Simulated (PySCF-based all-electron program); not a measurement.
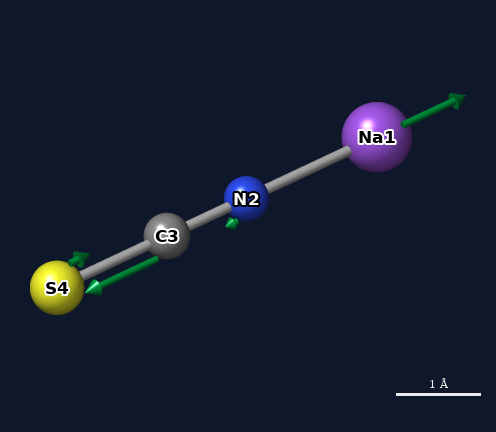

Arrows show the forces on the atoms, 0.5 Å of arrow for 1 eV/Å; forces under a tenth of the largest aren't drawn. Level of theory: PBE, all-electron, scalar-relativistic (Koelling-Harmon), large uncontracted Gaussian sets (PySCF-based all-electron program).

On which atom is the force largest, and how large is it?

On C3: 2.15 eV/Å.

Which bond do the forces act along most?

C3–S4, now 1.630 Å: the forces pull its atoms together, so a first step downhill shortens it.

List the force components in the frame of the picture (x right, y up, z towards the viewer), in eV/Å.

```tsv
atom	Fx	Fy	Fz
Na1	1.53	0.72	−0.84
N2	−0.28	−0.13	0.16
C3	−1.74	−0.82	0.95
S4	0.50	0.23	−0.27
```
